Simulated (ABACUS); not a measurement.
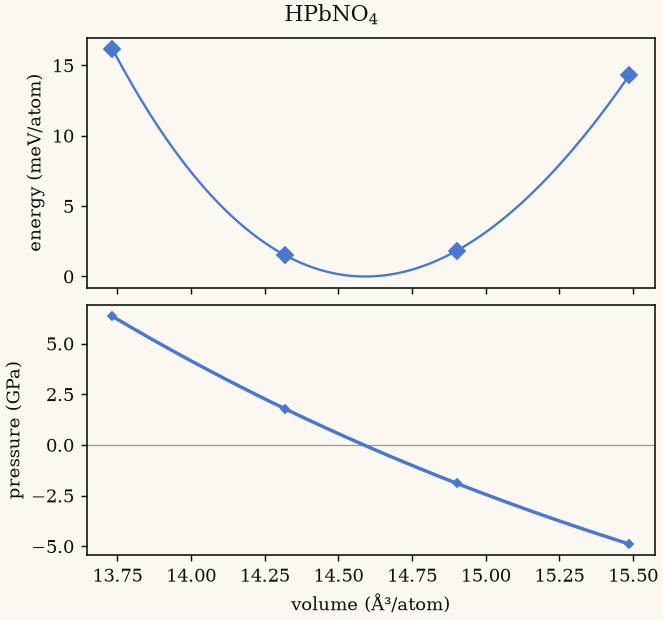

The picture above shows the energy and pressure against volume for HPbNO₄, space group P2_1 (No. 4) (cell built by us, not taken from a database).

Cell as given: a = 4.120 Å, b = 6.427 Å, c = 8.387 Å, α = 67.04°, β = 89.96°, γ = 89.98°; 14 atoms.

How it was computed, with ABACUS 3.10.1: DFT in plane waves or numerical atomic orbitals with pseudopotentials, no spin polarisation; energies at scaled volumes of the given cell, shape and fractions fixed, counted from the fit's minimum, third-order Birch-Murnaghan fit. Level: PW91.

k mesh 5×3×3; occupations Fermi–Dirac; smearing width 0.05 eV; potentials unnamed-code NC PBE; wave cutoff 1252 eV; density cutoff 5007 eV; program settings basis pw.

Give the values behind the plot as a table.

```tsv
volume (Å³/atom)	energy (meV/atom)	pressure (GPa)
13.73	16.15	6.34
14.32	1.52	1.79
14.90	1.84	-1.90
15.49	14.28	-4.89
```

Limits of the calculation: spin-orbit coupling left out, heavy elements; shape and atomic fractions are frozen while scaling, which makes layered, chain and framework solids too stiff.

Cost: 5 timed runs behind this (PW91 equation of state; inputs of 14 atoms) took 1.9 to 7.8 min of wall time each (median 1.9 min), on 8 MPI ranks of Intel Xeon Platinum 8488C (Sapphire Rapids). Launch command: `OMP_NUM_THREADS=1 mpirun -np 8 abacus > log`. The hosts were shared with other jobs.
